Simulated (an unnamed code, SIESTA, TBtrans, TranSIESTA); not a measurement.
# Green-function transport: two Ca(100) faces with their outer planes 3.9 Å apart

Which level of theory is enough for the transmission of two Ca(100) faces with their outer planes 3.9 Å apart? The current runs along the third cell vector; the first and last atoms are layers of the leads.

Main program and level: SIESTA 5.4.2, TranSIESTA 5.4.2, TBtrans 5.4.2 and the unnamed code; PBE, numerical atomic orbitals (DZP), PseudoDojo norm-conserving files converted to PSML; other levels are named step by step, in the first sound run; inputs show where later runs differ.

### Step 1. The starting structure

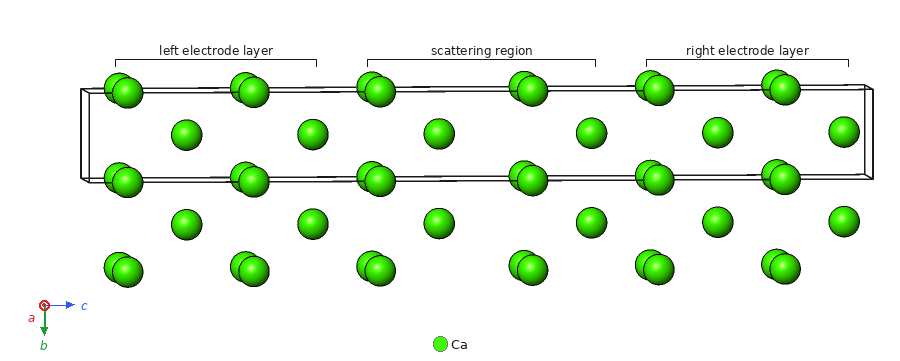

The starting structure, seen from the side, with the c axis across the page (calcium green). 1×2×1 cells are drawn. Some periodic images of atoms are drawn too.

The cell holds 12 atoms: 12 Ca. Cell: a = 3.903 Å, b = 3.903 Å, c = 34.260 Å, α = 90.0°, β = 90.0°, γ = 90.0°. Regions: left electrode layer, 4 atoms (4 Ca); scattering region, 4 atoms (4 Ca); right electrode layer, 4 atoms (4 Ca). The structure's axis is c.

Coordinates:

```
Ca
1.0
     3.90323    0.00000    0.00000
     0.00000    3.90323    0.00000
     0.00000    0.00000   34.26000
Ca
12
Direct
  0.00000 0.00000 0.04028
  0.50000 0.50000 0.12084
  0.00000 0.00000 0.20140
  0.50000 0.50000 0.28196
  0.00000 0.00000 0.36252
  0.50000 0.50000 0.44308
  0.00000 0.00000 0.55692
  0.50000 0.50000 0.63748
  0.00000 0.00000 0.71804
  0.50000 0.50000 0.79860
  0.00000 0.00000 0.87916
  0.50000 0.50000 0.95972
```

### Step 2. Bulk run of the lead

First the electrode alone: a periodic run of one principal layer, saved for the self-energies. Its Fermi level is the reference for all that follows.

Contents of ELEC.fdf:

```
SystemLabel ELEC
NumberOfAtoms 4
NumberOfSpecies 1
%block ChemicalSpeciesLabel
  1 20 Ca
%endblock ChemicalSpeciesLabel
LatticeConstant 1.0 Ang
%block LatticeVectors
  3.903229 0.000000 0.000000
  0.000000 3.903229 0.000000
  0.000000 0.000000 11.040000
%endblock LatticeVectors
AtomicCoordinatesFormat Ang
%block AtomicCoordinatesAndAtomicSpecies
  0.000000 0.000000 1.380000 1
  1.951615 1.951615 4.140000 1
  0.000000 0.000000 6.900000 1
  1.951615 1.951615 9.660000 1
%endblock AtomicCoordinatesAndAtomicSpecies
XC.Functional GGA
XC.Authors PBE
PAO.BasisSize DZP
PAO.EnergyShift 0.01 Ry
PAO.SplitNorm 0.15
Mesh.Cutoff 300 Ry
ElectronicTemperature 300 K
Spin non-polarized
MaxSCFIterations 200
SCF.MustConverge true
SCF.DM.Tolerance 0.0001
SCF.H.Tolerance 0.001 eV
SCF.Mixer.Method Pulay
SCF.Mixer.Weight 0.05
SCF.Mixer.History 10
WriteMullikenPop 1
%block kgrid.MonkhorstPack
  8 0 0 0.0
  0 8 0 0.0
  0 0 10 0.0
%endblock kgrid.MonkhorstPack
Diag.ParallelOverK true
TS.HS.Save true
TS.DE.Save true
```

Launch:

```bash
$ OMP_NUM_THREADS=1 mpirun -n 4 siesta ELEC.fdf > dzp.lead.out
```

Log:

```text
[set-up: chosen lines alone; mixer, timer, moment and ruler lines and repeats of a warning are left out throughout]
                           *  WELCOME TO SIESTA  *
reinit: Reading from file ELEC.fdf
reinit: System Label: ELEC
Semicore shell(s) with  8 electrons included in the valence for Ca
%block PAO.Basis                 # Define Basis set
# WARNING: This information might be incomplete!
Ca                    4                    # Species label, number of l-shells
 n=3   0   1                         # n, l, Nzeta
   3.189
   1.000
 n=4   0   2                         # n, l, Nzeta
   8.412      6.393
   1.000      1.000
 n=3   1   1                         # n, l, Nzeta
   3.626
   1.000
 n=4   1   1                         # n, l, Nzeta
   8.412
   1.000
%endblock PAO.Basis
siesta: System type = bulk
initatomlists: Number of atoms, orbitals, and projectors:      4    36    72
redata: Spin configuration                          = none
redata: Mesh Cutoff                                 =   300.0000 Ry
redata: Max. number of SCF Iter                     =      200
Total number of electrons:    40.000000
siesta: k-grid: Number of k-points = 360
Attempting to read DM from file... Failed...
InitMesh: MESH = 48 x 48 x 120 = 276480
InitMesh: Mesh cutoff (required, used) =   300.000   326.532 Ry
[...]
iscf     Eharris(eV)        E_KS(eV)     FreeEng(eV)     dDmax    Ef(eV) dHmax(eV)
   scf:    1    -4199.940988    -4208.191082    -4208.196575  0.452945 -3.006179  2.286814
   scf:    2    -4208.242110    -4208.216678    -4208.222169  0.010411 -3.011480  2.144781
   scf:    3    -4208.542277    -4208.395917    -4208.401301  0.141902 -3.088090  0.026176
   scf:    4    -4208.388856    -4208.392705    -4208.398068  0.019112 -3.102253  0.294069
   scf:    5    -4208.398595    -4208.395935    -4208.401321  0.017819 -3.094035  0.003368
mix: Pulay -- inversion failed, > SVD [rank/size] 2 / 4
   scf:    6    -4208.395936    -4208.395936    -4208.401321  0.000205 -3.093938  0.000046
   scf:    7    -4208.395936    -4208.395936    -4208.401321  0.000002 -3.093937  0.000029
SCF Convergence by DM+H criterion
max |DM_out - DM_in|         :     0.0000023583
max |H_out - H_in|      (eV) :     0.0000292569
SCF cycle converged after 7 iterations
[...]
siesta: E_KS(eV) =            -4208.3959
[...]
Max    0.000001    constrained
[...]
siesta: Final energy (eV):
siesta:  Band Struct. =   -1075.701957
siesta:       Kinetic =    1411.203488
siesta:       Hartree =    1051.393679
siesta:         Edftu =       0.000000
siesta:       Eso     =       0.000000
siesta:    Ext. field =       0.000000
siesta:         Exch. =    -734.808490
siesta:         Corr. =     -53.410387
siesta:     Bulk bias =       0.000000
siesta:   Exch.-corr. =    -788.218877
siesta:  Ion-electron =   -3847.637921
siesta:       Ion-ion =   -2035.136305
siesta:       Ekinion =       0.000000
siesta: D3 dispersion =       0.000000
siesta:         Total =   -4208.395936
siesta:         Fermi =      -3.093937
[...]
WARNING: BASIS_ENTHALPY and BASIS_HARRIS_ENTHALPY files are deprecated. They will be removed in future releases.
[...]
Mulliken Atomic Populations:
Atom #   charge [q] valence [e]  Species
     1    -0.000000   10.000000  Ca
     2     0.000000   10.000000  Ca
     3    -0.000000   10.000000  Ca
     4     0.000000   10.000000  Ca
--------------------
 Total     0.000000
[...]
Job completed
Job completed
```

Elapsed: 4.1 s, on 4 MPI ranks of Arm Neoverse V1, shared host; peak memory 0.72 GiB.

Numbers from this step:

* free energy: -4208.4013 eV
* Fermi energy: -3.094 eV
* orbitals: 36
* largest coupling past the next principal layer: 0 eV

SIESTA lists orbital radii in bohr. The longest on the lead's atoms, 8.41 bohr, is 4.45 Å, so two such orbitals overlap up to 8.90 Å; the nearest atoms of layers two apart are 14.07 Å apart. The projectors of the pseudopotentials let the Hamiltonian reach a little farther than the overlap.

A principal layer may touch only the next one. The stored Hamiltonian has no element past the next layer.

### Step 3. The junction at zero bias, case PBE, DZP

This step: PBE, numerical atomic orbitals (DZP), PseudoDojo norm-conserving files converted to PSML; open system by non-equilibrium Green functions (TranSIESTA 5.4.2).

The scattering region is made self-consistent with the leads attached; the density comes from a contour in the complex plane, and the charge is free to flow in or out.

Contents of DEV.fdf:

```
SystemLabel DEV
NumberOfAtoms 12
NumberOfSpecies 1
%block ChemicalSpeciesLabel
  1 20 Ca
%endblock ChemicalSpeciesLabel
LatticeConstant 1.0 Ang
%block LatticeVectors
  3.903229 0.000000 0.000000
  0.000000 3.903229 0.000000
  0.000000 0.000000 34.260000
%endblock LatticeVectors
AtomicCoordinatesFormat Ang
%block AtomicCoordinatesAndAtomicSpecies
  0.000000 0.000000 1.380000 1
  1.951615 1.951615 4.140000 1
  0.000000 0.000000 6.900000 1
  1.951615 1.951615 9.660000 1
  0.000000 0.000000 12.420000 1
  1.951615 1.951615 15.180000 1
  0.000000 0.000000 19.080000 1
  1.951615 1.951615 21.840000 1
  0.000000 0.000000 24.600000 1
  1.951615 1.951615 27.360000 1
  0.000000 0.000000 30.120000 1
  1.951615 1.951615 32.880000 1
%endblock AtomicCoordinatesAndAtomicSpecies
XC.Functional GGA
XC.Authors PBE
PAO.BasisSize DZP
PAO.EnergyShift 0.01 Ry
PAO.SplitNorm 0.15
Mesh.Cutoff 300 Ry
ElectronicTemperature 300 K
Spin non-polarized
MaxSCFIterations 200
SCF.MustConverge true
SCF.DM.Tolerance 0.002
SCF.H.Tolerance 0.03 eV
TS.SCF.DM.Tolerance 0.0001
TS.SCF.H.Tolerance 2.205e-04 Ry
SCF.Mixer.Method Pulay
SCF.Mixer.Weight 0.05
SCF.Mixer.History 10
WriteMullikenPop 1
%block kgrid.MonkhorstPack
  8 0 0 0.0
  0 8 0 0.0
  0 0 2 0.0
%endblock kgrid.MonkhorstPack
%block TS.Elecs
  Left
  Right
%endblock TS.Elecs
%block TS.Elec.Left
  HS ELEC.TSHS
  DM-init bulk
  chemical-potential Left
  semi-inf-direction -A3
  electrode-position 1
  bulk true
  Eta 0.0001 eV
  Out-of-core true
  tbt.Out-of-core false
%endblock TS.Elec.Left
%block TS.Elec.Right
  HS ELEC.TSHS
  DM-init bulk
  chemical-potential Right
  semi-inf-direction +A3
  electrode-position end -1
  bulk true
  Eta 0.0001 eV
  Out-of-core true
  tbt.Out-of-core false
%endblock TS.Elec.Right
%block TS.ChemPots
  Left
  Right
%endblock TS.ChemPots
%block TS.ChemPot.Left
  mu V/2
  contour.eq
    begin
      C-Left
      T-Left
    end
%endblock TS.ChemPot.Left
%block TS.Contour.C-Left
  part circle
  from -70.0 eV + V/2 to -10 kT + V/2
  points 40
  method g-legendre
%endblock TS.Contour.C-Left
%block TS.Contour.T-Left
  part tail
  from prev to inf
  points 10
  method g-fermi
%endblock TS.Contour.T-Left
%block TS.ChemPot.Right
  mu -V/2
  contour.eq
    begin
      C-Right
      T-Right
    end
%endblock TS.ChemPot.Right
%block TS.Contour.C-Right
  part circle
  from -70.0 eV - V/2 to -10 kT - V/2
  points 40
  method g-legendre
%endblock TS.Contour.C-Right
%block TS.Contour.T-Right
  part tail
  from prev to inf
  points 10
  method g-fermi
%endblock TS.Contour.T-Right
TS.Elecs.Neglect.Principal true
TS.Contours.Eq.Pole 2.5 eV
%block TS.Contours.nEq
  neq
%endblock TS.Contours.nEq
%block TS.Contour.nEq.neq
  part line
  from -|V|/2 - 5 kT to |V|/2 + 5 kT
  delta 0.02 eV
  method mid-rule
%endblock TS.Contour.nEq.neq
Diag.ParallelOverK true
SaveElectrostaticPotential true
DM.UseSaveDM true
SolutionMethod transiesta
TS.Voltage 0 eV
TS.SCF.dQ.Converge false
TS.Contours.nEq.Eta 0.005 eV
```

Launch:

```bash
$ OMP_NUM_THREADS=1 mpirun -n 4 siesta DEV.fdf > dzp.scf0.out
```

Log:

```text
[set-up: chosen lines alone; mixer, timer, moment and ruler lines and repeats of a warning are left out throughout]
                           *  WELCOME TO SIESTA  *
reinit: Reading from file DEV.fdf
reinit: System Label: DEV
Semicore shell(s) with  8 electrons included in the valence for Ca
# WARNING: This information might be incomplete!
siesta: System type = bulk
initatomlists: Number of atoms, orbitals, and projectors:     12   108   216
redata: Spin configuration                          = none
redata: Mesh Cutoff                                 =   300.0000 Ry
redata: Max. number of SCF Iter                     =      200
Total number of electrons:   120.000000
siesta: k-grid: Number of k-points = 77
Electrode: Left has very few k-points in the semi-infinite direction, at least 20 is recommended.
ts: Voltage                                         =    0.0000 Volts
ts: Electronic temperature                          =  300.000000 K
ts: Solution method                                 =    BTD
ts:           >> Electrodes <<
ts: >> Left
ts:   Semi-infinite direction for electrode         = negative wrt. E3
ts:   Chemical shift                                =    0.000000 eV
ts:   Electronic temperature                        =  300.000000 K
ts:   Bulk H, S in electrode region                 =    T
ts: >> Right
ts:   Semi-infinite direction for electrode         = positive wrt. E3
ts:   Chemical shift                                =    0.000000 eV
ts:   Electronic temperature                        =  300.000000 K
ts:   Bulk H, S in electrode region                 =    T
ts:            >> Residual contour <<
ts:    Number of poles                              =   16
ts:          >> Equilibrium contour <<
 Left principal cell is perfect!
 Right principal cell is perfect!
Attempting to read DM, EDM from TSDE file... Failed...
Attempting to read DM from file... Failed...
transiesta: Initialization run using siesta
InitMesh: MESH = 48 x 48 x 360 = 829440
InitMesh: Mesh cutoff (required, used) =   300.000   305.163 Ry
[...]
iscf     Eharris(eV)        E_KS(eV)     FreeEng(eV)     dDmax    Ef(eV) dHmax(eV)
   scf:    1   -12599.067040   -12623.586724   -12623.604192  0.627133 -2.969584 12.948513
   scf:    2   -12605.626260   -12619.306741   -12619.325238  0.219277 -3.195304 27.567427
   scf:    3   -12624.463964   -12624.472249   -12624.489698  0.163433 -3.015390  3.017085
   scf:    4   -12624.489239   -12624.495636   -12624.513255  0.028764 -3.017647  4.913966
   scf:    5   -12625.140994   -12624.859567   -12624.878034  0.117603 -3.160099  2.107997
   scf:    6   -12625.029218   -12624.984305   -12625.002698  0.096134 -3.278922  1.467834
   scf:    7   -12625.012498   -12625.003730   -12625.022100  0.011524 -3.264267  0.362069
   scf:    8   -12624.772152   -12624.922427   -12624.940636  0.032889 -3.308448  3.367969
   scf:    9   -12625.038487   -12624.999800   -12625.018024  0.020447 -3.280253  1.131677
   scf:   10   -12625.013999   -12625.009311   -12625.027445  0.007958 -3.267788  0.349948
   scf:   11   -12625.008532   -12625.009103   -12625.027156  0.005579 -3.266107  0.381890
   scf:   12   -12625.010335   -12625.010117   -12625.028258  0.005439 -3.265258  0.108873
   scf:   13   -12625.010333   -12625.010289   -12625.028411  0.002226 -3.264031  0.013539
   scf:   14   -12625.010263   -12625.010282   -12625.028407  0.000291 -3.264759  0.033058
   scf:   15   -12625.010289   -12625.010289   -12625.028415  0.000343 -3.264832  0.002629
SCF Convergence by DM+H criterion
max |DM_out - DM_in|         :     0.0003433164
max |H_out - H_in|      (eV) :     0.0026289818
SCF cycle converged after 15 iterations
[...]
*  WELCOME TO TRANSIESTA  *
[...]
transiesta: Initializing bulk DM in electrodes.
[...]
transiesta: Charge distribution, target =    120.00000
Total charge                  [Q]  :    120.04124
Device                        [D]  :     39.66347
Left                          [E1] :    39.70857
Left                 / device [C1] :     0.33460
Right                         [E2] :    39.70857
Right                / device [C2] :     0.33460
Other                         [O]  :      0.29143
Excess charge                [dQ]  :  4.12424E-02
ts-q:         D        E1        C1        E2        C2         dQ
ts-q:    39.692    39.709     0.308    39.709     0.308  0.167E-01
[...]
iscf     Eharris(eV)        E_KS(eV)     FreeEng(eV)     dDmax    Ef(eV) dHmax(eV)
ts-scf:    1   -16170.206383   -16170.573600   -16170.573600  0.026116 -3.264832  0.660592
ts-q:    39.618    39.709     0.264    39.709     0.264 -0.147E+00
ts-scf:    2   -16168.109807   -16169.551528   -16169.551528  0.026505 -3.264832  3.129767
ts-q:    39.672    39.709     0.311    39.709     0.311  0.256E-02
ts-scf:    3   -16171.514983   -16170.561512   -16170.561512  0.019106 -3.264832  0.071473
ts-q:    39.674    39.709     0.308    39.709     0.308 -0.102E-02
ts-scf:    4   -16170.486241   -16170.524251   -16170.524251  0.000914 -3.264832  0.019791
ts-q:    39.677    39.709     0.305    39.709     0.305 -0.355E-02
ts-scf:    5   -16170.464981   -16170.494905   -16170.494905  0.002454 -3.264832  0.024957
ts-q:    39.678    39.709     0.308    39.709     0.309  0.398E-02
ts-scf:    6   -16170.623614   -16170.558882   -16170.558882  0.001227 -3.264832  0.145543
ts-q:    39.678    39.709     0.312    39.709     0.312  0.102E-01
ts-scf:    7   -16170.671248   -16170.614947   -16170.614947  0.001068 -3.264832  0.234300
ts-q:    39.679    39.709     0.312    39.709     0.312  0.112E-01
ts-scf:    8   -16170.628802   -16170.621851   -16170.621851  0.000125 -3.264832  0.253046
ts-q:    39.678    39.709     0.310    39.709     0.310  0.596E-02
ts-scf:    9   -16170.536656   -16170.579578   -16170.579578  0.000682 -3.264832  0.156396
mix: Pulay -- inversion failed, > SVD [rank/size] 6 / 8
ts-q:    39.676    39.709     0.307    39.709     0.307 -0.194E-02
ts-scf:   10   -16170.467097   -16170.524204   -16170.524204  0.000993 -3.264832  0.006740
ts-q:    39.676    39.709     0.307    39.709     0.307 -0.230E-02
ts-scf:   11   -16170.519025   -16170.521651   -16170.521651  0.000046 -3.264832  0.000278
SCF Convergence by DM+H criterion
max |DM_out - DM_in|         :     0.0000456381
max |H_out - H_in|      (eV) :     0.0002776728
     Q(TS) - Q(dev)          :    -0.0023003370
SCF cycle converged after 11 iterations
[...]
siesta: E_KS(eV) =           -12624.9120
[...]
Max    0.847573    constrained
[...]
Max    0.847573    constrained
[...]
transiesta: Charge distribution, target =    120.00000
Total charge                  [Q]  :    119.99770
Device                        [D]  :     39.67611
Left                          [E1] :    39.70857
Left                 / device [C1] :     0.30651
Right                         [E2] :    39.70857
Right                / device [C2] :     0.30651
Other                         [O]  :      0.29143
Excess charge                [dQ]  : -2.30034E-03
[...]
siesta: Final energy (eV):
siesta:  Band Struct. =   -3250.305695
siesta:       Kinetic =    4231.143835
siesta:       Hartree =    3431.927681
siesta:         Edftu =       0.000000
siesta:       Eso     =       0.000000
siesta:    Ext. field =       0.000000
siesta:         Exch. =   -2203.416335
siesta:         Corr. =    -160.003613
siesta:     Bulk bias =       0.000000
siesta:   Exch.-corr. =   -2363.419948
siesta:  Ion-electron =  -12120.793304
siesta:       Ion-ion =   -5803.770298
siesta:       Ekinion =       0.000000
siesta: D3 dispersion =       0.000000
siesta:         Total =  -12624.912034
ts:         E-dN  =       0.000000
ts:     Band Stru =   -1082.638228
ts:       Kinetic =    1410.281425
ts:      Ion-elec =  -12845.540510
ts:         Total =  -16170.521651
siesta:         Fermi =      -3.264832
siesta: Atomic forces (eV/Ang):
siesta:      1    0.000001    0.000001   -0.000150
siesta:      2   -0.000001   -0.000001   -0.000445
siesta:      3    0.000001    0.000001   -0.031647
siesta:      4   -0.000001   -0.000001    0.028443
siesta:      5    0.000001    0.000001    0.012442
siesta:      6   -0.000001   -0.000001    0.847573
siesta:      7    0.000000    0.000000   -0.847571
siesta:      8   -0.000001   -0.000001   -0.012447
siesta:      9    0.000001    0.000001   -0.028441
siesta:     10   -0.000001   -0.000001    0.031648
siesta:     11    0.000001    0.000001    0.000445
siesta:     12   -0.000001   -0.000001    0.000150
siesta: ----------------------------------------
siesta:    Tot   -0.000001   -0.000001   -0.000000
[...]
WARNING: BASIS_ENTHALPY and BASIS_HARRIS_ENTHALPY files are deprecated. They will be removed in future releases.
[...]
Mulliken Atomic Populations:
Atom #   charge [q] valence [e]  Species
     1    -0.000000   10.000000  Ca
     2     0.000000   10.000000  Ca
     3     0.001407    9.998593  Ca
     4    -0.008949   10.008949  Ca
     5    -0.004913   10.004913  Ca
     6     0.013605    9.986395  Ca
     7     0.013604    9.986396  Ca
     8    -0.004913   10.004913  Ca
     9    -0.008948   10.008948  Ca
    10     0.001407    9.998593  Ca
    11    -0.000000   10.000000  Ca
    12     0.000000   10.000000  Ca
--------------------
 Total     0.002300
[...]
Job completed
Job completed
```

The job ended after 25 s (4 MPI ranks; peak memory 0.9 GiB).

This step gave:

```yaml
orbitals: 108
excess_charge_of_the_open_region: -0.0023 e
```

The potential energy less E_F, planar mean oscillates, so the rows of the table below give means over windows of 2.76 Å about each position, cut where the curve ends. Its maxima inside the range that stand out by 2 % of the span (Å: eV): 2.8: -0.00467, 5.5: -0.0138, 8.2: -0.0773, 11.0: 0.00335, 13.8: 0.00408, 17.1: 2.29, 20.5: 0.00409, 23.2: 0.00334, 26.0: -0.0290, 28.8: -0.0621, 31.5: -0.00468. Its minima: 1.3: -12.6, 4.2: -12.6, 6.9: -12.6, 9.7: -12.6, 12.5: -12.6, 15.2: -12.9, 19.1: -12.9, 21.8: -12.6, 24.6: -12.6, 27.3: -12.6, 30.1: -12.6, 32.8: -12.6.

Electrostatic, planar mean. Potential energy less E_F, planar mean against z; means over each step:

```
z (Å)  potential energy less E_F, planar mean (eV)
 1.38                                        -4.63
 4.14                                        -4.63
 6.90                                        -4.64
 9.66                                        -4.65
12.42                                        -4.61
15.18                                        -4.64
17.94                                        -2.48
20.70                                        -4.67
23.46                                        -4.63
26.22                                        -4.63
28.98                                        -4.66
31.74                                        -4.63
```

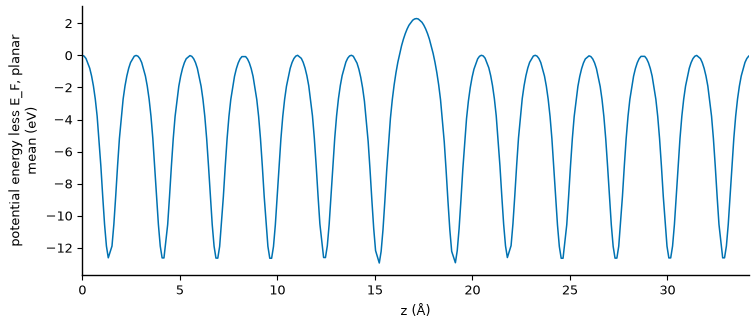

Potential energy less E_F, planar mean against z.

The open region is not held to a fixed charge; it ends 0.0023 electron under neutrality, which is small.

(Continued in part 2 of 5.)

[Logs are printed without paths, hosts, clocks, repeated set-up lines and the standing remarks that a program may print on its own settings, such as how far it seeks lower states.]

[Hosts, paths, dates, database ids (printed as entryN), source tags and the programs' standing remarks are cut or masked in the printed files.]

[The hand estimate by Mott's formula is printed only where it lies within 25 % of the full integral.]
